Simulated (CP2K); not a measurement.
**SiH2O2 (SMILES O[Si]O) at BLYP-D3(BJ)/DZVP-MOLOPT-SR-GTH (core potential)**

Aim: the vertical ionisation energy of SiH2O2 at BLYP-D3(BJ)/DZVP-MOLOPT-SR-GTH (core potential), from 2 runs. 

Program for the calculation: CP2K 2026.2.

2 further runs of the same task are left out: 2 set aside as unsound or not needed.

## Step 1: The system as given

The species is SiH2O2 (5 atoms), meant as a singlet with charge 0. SMILES: `O[Si]O`. The shape is that of a PBE0-D4/def2-TZVP optimisation. This is one conformer, not always the lowest.

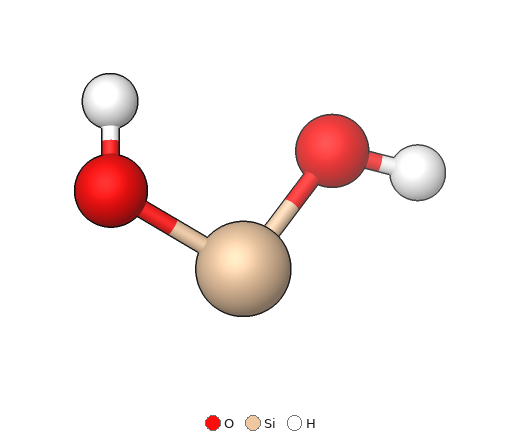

Viewed from a chosen angle; oxygen red, silicon light orange, hydrogen white.

## Step 2: A single-point energy at BLYP-D3(BJ)/DZVP-MOLOPT-SR-GTH (core potential)

molecule.xyz

```xyz
5

O     -1.443200    -0.105600    -0.275000
Si    -0.212000    -0.791300     0.567700
O      1.036000     0.187500     0.068600
H     -1.231900     0.648900    -0.836100
H      1.901100    -0.013100     0.433400
```

mol.inp

```
&GLOBAL
  PROJECT mol
  RUN_TYPE ENERGY
  PRINT_LEVEL MEDIUM
&END GLOBAL

&FORCE_EVAL
  METHOD Quickstep
  &DFT
    BASIS_SET_FILE_NAME BASIS_MOLOPT
    POTENTIAL_FILE_NAME GTH_POTENTIALS
    CHARGE 0
    MULTIPLICITY 1
    &QS
      METHOD GPW
      EPS_DEFAULT 1.0E-10
    &END QS
    &MGRID
      CUTOFF 400
      REL_CUTOFF 50
      NGRIDS 4
    &END MGRID
    &POISSON
      PERIODIC NONE
      POISSON_SOLVER MULTIPOLE
    &END POISSON
    &SCF
      SCF_GUESS ATOMIC
      EPS_SCF 1.0E-06
      MAX_SCF 150
      ADDED_MOS 10
      &DIAGONALIZATION
        ALGORITHM STANDARD
      &END DIAGONALIZATION
      &MIXING
        METHOD BROYDEN_MIXING
        ALPHA 0.3
        NBUFFER 8
      &END MIXING
    &END SCF
    &XC
      &XC_FUNCTIONAL BLYP
      &END XC_FUNCTIONAL
      &VDW_POTENTIAL
        POTENTIAL_TYPE PAIR_POTENTIAL
        &PAIR_POTENTIAL
          TYPE DFTD3(BJ)
          PARAMETER_FILE_NAME dftd3.dat
          REFERENCE_FUNCTIONAL BLYP
          R_CUTOFF 15
        &END PAIR_POTENTIAL
      &END VDW_POTENTIAL
    &END XC
    &PRINT
      &MOMENTS
        PERIODIC F
        REFERENCE COM
        MAX_MOMENT 1
      &END MOMENTS
      &MO ON
        ENERGIES T
        OCCUPATION_NUMBERS T
        NDIGITS 6
        &EACH
          QS_SCF 0
        &END EACH
        ADD_LAST NUMERIC
      &END MO
      &HIRSHFELD OFF
      &END HIRSHFELD
    &END PRINT
  &END DFT
  &SUBSYS
    &CELL
      ABC [angstrom] 10.3 8.4 8.4
      PERIODIC NONE
    &END CELL
    &TOPOLOGY
      COORD_FILE_NAME molecule.xyz
      COORD_FILE_FORMAT XYZ
      &CENTER_COORDINATES
      &END CENTER_COORDINATES
    &END TOPOLOGY
    &KIND O
      BASIS_SET DZVP-MOLOPT-SR-GTH-q6
      POTENTIAL GTH-BLYP-q6
    &END KIND
    &KIND Si
      BASIS_SET DZVP-MOLOPT-SR-GTH-q4
      POTENTIAL GTH-BLYP-q4
    &END KIND
    &KIND H
      BASIS_SET DZVP-MOLOPT-SR-GTH-q1
      POTENTIAL GTH-BLYP-q1
    &END KIND
  &END SUBSYS
&END FORCE_EVAL
```

The run is started by

```
$ OMP_NUM_THREADS=1 cp2k.psmp mol.inp > mol.out
```

The log of the run:

```text
CP2K| version string:                                       CP2K version 2026.2
[...]
 GLOBAL| Method name                                                        CP2K
[...]
 GLOBAL| Run type                                                         ENERGY
[...]
 DFT| Spin restricted Kohn-Sham (RKS) calculation                            RKS
 DFT| Multiplicity                                                             1
[...]
 DFT| Charge                                                                   0
[...]
 FUNCTIONAL| BECKE88:
 FUNCTIONAL| LYP:
[...]
 QS| Method:                                                                 GPW
[...]
 QS| Density cutoff [a.u.]:                                                200.0
[...]
 QS| Relative density cutoff [a.u.]:                                        25.0
[...]
                             - Atoms:                                          5
[...]
                             - Spherical basis functions:                     49
[...]
 Number of electrons:                                                         18
[...]
     1 NoMix/Diag. 0.30E+00    0.6     0.71498573       -36.8591367461 -3.69E+01
[...]
    20 Broy./Diag. 0.30E+00    0.7     0.00000063       -37.1619488591  1.12E-06
  *** SCF run converged in    20 steps ***
[...]
  Overlap energy of the core charge distribution:               0.00000006096837
  Self energy of the core charge distribution:                -96.51827693897698
  Core Hamiltonian energy:                                     27.27940551126417
  Hartree energy:                                              41.00151566879319
  Exchange-correlation energy:                                 -8.91897415141220
  Dispersion energy:                                           -0.00561900975670
  Total energy:                                               -37.16194885912014
[...]
                     Mulliken Population Analysis
 #  Atom  Element  Kind  Atomic population                           Net charge
       1     O        1          6.377953                             -0.377953
       2     Si       2          3.536275                              0.463725
       3     O        1          6.385360                             -0.385360
       4     H        3          0.841447                              0.158553
       5     H        3          0.858964                              0.141036
 # Total charge                             18.000000                  0.000000
[...]
  Dipole moment [Debye]
    X=  0.1633120E+01 Y=  0.5052017E+00 Z= -0.2793182E-01  Total=      1.7097047
 ENERGY| Total FORCE_EVAL ( QS ) energy [hartree]            -37.161948859120145
[...]
```

It took 15 s on 1 thread of Arm Neoverse V2, shared host; peak memory 1.1 GiB.

## Step 3: The doublet cation at the same level

job.inp

```
&FORCE_EVAL
   METHOD QUICKSTEP
   &DFT
      BASIS_SET_FILE_NAME BASIS_MOLOPT
      POTENTIAL_FILE_NAME GTH_POTENTIALS
      CHARGE 1
      MULTIPLICITY 2
      UKS T
      # Quickstep
      &QS
         METHOD GPW
         EPS_DEFAULT 1.0E-10
      &END QS
      &MGRID
         CUTOFF 400
         REL_CUTOFF 50
         NGRIDS 4
      &END MGRID
      &POISSON
         PERIODIC NONE
         POISSON_SOLVER MULTIPOLE
      &END POISSON
      # self-consistent field
      &SCF
         SCF_GUESS ATOMIC
         EPS_SCF 1.0E-06
         MAX_SCF 40
         &OT
            MINIMIZER DIIS
            PRECONDITIONER FULL_ALL
         &END OT
         &OUTER_SCF
            EPS_SCF 1.0E-06
            MAX_SCF 8
         &END OUTER_SCF
      &END SCF
      &XC
         &XC_FUNCTIONAL BLYP
         &END XC_FUNCTIONAL
         &VDW_POTENTIAL
            POTENTIAL_TYPE PAIR_POTENTIAL
            &PAIR_POTENTIAL
               TYPE DFTD3(BJ)
               PARAMETER_FILE_NAME dftd3.dat
               REFERENCE_FUNCTIONAL BLYP
               R_CUTOFF 15
            &END PAIR_POTENTIAL
         &END VDW_POTENTIAL
      &END XC
      &PRINT
         &MOMENTS
            PERIODIC F
            REFERENCE COM
            MAX_MOMENT 1
         &END MOMENTS
         &MO_CUBES
            NLUMO 5
            NHOMO -1
            WRITE_CUBE F
         &END MO_CUBES
         &HIRSHFELD OFF
         &END HIRSHFELD
      &END PRINT
   &END DFT
   # atoms, cell and kinds
   &SUBSYS
      # vacuum box
      &CELL
         ABC 10.3 8.4 8.4
         PERIODIC NONE
      &END CELL
      &COORD
         UNIT bohr
         O     -2.7272527    -0.1995551    -0.5196747
         Si    -0.4006219    -1.4953403     1.0727975
         O      1.9577563     0.3543236     0.1296352
         H     -2.3279536     1.2262433    -1.5800000
         H      3.5925583    -0.0247554     0.8190073
      &END COORD
      &TOPOLOGY
         &CENTER_COORDINATES
         &END CENTER_COORDINATES
      &END TOPOLOGY
      &KIND O
         BASIS_SET DZVP-MOLOPT-SR-GTH-q6
         POTENTIAL GTH-BLYP-q6
      &END KIND
      &KIND Si
         BASIS_SET DZVP-MOLOPT-SR-GTH-q4
         POTENTIAL GTH-BLYP-q4
      &END KIND
      &KIND H
         BASIS_SET DZVP-MOLOPT-SR-GTH-q1
         POTENTIAL GTH-BLYP-q1
      &END KIND
   &END SUBSYS
&END FORCE_EVAL

&GLOBAL
   PROJECT job
   RUN_TYPE ENERGY
   PRINT_LEVEL MEDIUM
&END GLOBAL
```

The run is started by

```
$ OMP_NUM_THREADS=1 cp2k.psmp job.inp > job.out
```

The log of the run:

```text
CP2K| version string:                                       CP2K version 2026.2
[...]
 GLOBAL| Method name                                                        CP2K
[...]
 GLOBAL| Run type                                                         ENERGY
[...]
 DFT| Spin unrestricted (spin-polarized) Kohn-Sham calculation               UKS
 DFT| Multiplicity                                                             2
[...]
 DFT| Charge                                                                   1
[...]
 FUNCTIONAL| BECKE88:
 FUNCTIONAL| LYP:
[...]
 QS| Method:                                                                 GPW
[...]
 QS| Density cutoff [a.u.]:                                                200.0
[...]
 QS| Relative density cutoff [a.u.]:                                        25.0
[...]
                             - Atoms:                                          5
[...]
                             - Spherical basis functions:                     49
[...]
 Number of electrons:                                                          9
[...]
     1 OT DIIS     0.15E+00    1.1     0.19001927       -33.9475895992 -3.39E+01
[...]
     7 OT DIIS     0.15E+00    1.1     0.00000090       -36.8257199209 -2.02E-09
  *** SCF run converged in     7 steps ***
[...]
  Overlap energy of the core charge distribution:               0.00000006096842
  Self energy of the core charge distribution:                -96.51827693897698
  Core Hamiltonian energy:                                     26.81000929821124
  Hartree energy:                                              41.49058060059694
  Exchange-correlation energy:                                 -8.60241393197583
  Dispersion energy:                                           -0.00561900977249
  Total energy:                                               -36.82571992094870
[...]
                     Mulliken Population Analysis
 #  Atom  Element  Kind  Atomic population (alpha,beta) Net charge  Spin moment
       1     O        1         3.140271     3.089402    -0.229673     0.050869
       2     Si       2         1.871053     1.127991     1.000956     0.743061
       3     O        1         3.195774     2.992204    -0.187978     0.203570
       4     H        3         0.398560     0.385808     0.215632     0.012752
       5     H        3         0.394342     0.404594     0.201063    -0.010252
 # Total charge and spin        9.000000     8.000000     1.000000     1.000000
[...]
  Dipole moment [Debye]
    X=  0.2026548E+01 Y= -0.1412831E+01 Z=  0.1616567E+01  Total=      2.9523343
[...]
 HOMO - LUMO gap [eV] :    2.045496
 ENERGY| Total FORCE_EVAL ( QS ) energy [hartree]            -36.825719920948700
[...]
```

It took 56 s on 1 thread of Arm Neoverse V2, shared host; peak memory 0.83 GiB.

## Step 4: Summary of results

Level: BLYP-D3(BJ)/DZVP-MOLOPT-SR-GTH (core potential).

| quantity | value |
| --- | --- |
| singlet SiH2O2: total energy | -37.16195 Eh |
| singlet SiH2O2: dipole moment | 1.71 D |
| singlet SiH2O2: HOMO energy | -5.42 eV |
| singlet SiH2O2: LUMO energy | -1.49 eV |
| singlet SiH2O2: HOMO–LUMO gap | 3.93 eV |
| singlet SiH2O2: dispersion energy | -14.75 kJ/mol |
| doublet cation: total energy | -36.82572 Eh |
| doublet cation: HOMO energy (highest over α and β) | -14.58 eV |
| doublet cation: LUMO energy (lowest over α and β) | -12.62 eV |
| doublet cation: dispersion energy | -14.75 kJ/mol |
| doublet cation: ⟨S²⟩ | 0.754 |
| vertical ionisation energy (to the doublet cation) | 9.149 eV |

Removing an electron at fixed nuclei costs 9.15 eV (211 kcal/mol). The negative HOMO energy of the first species, 5.42 eV, lies 3.73 eV below that difference.
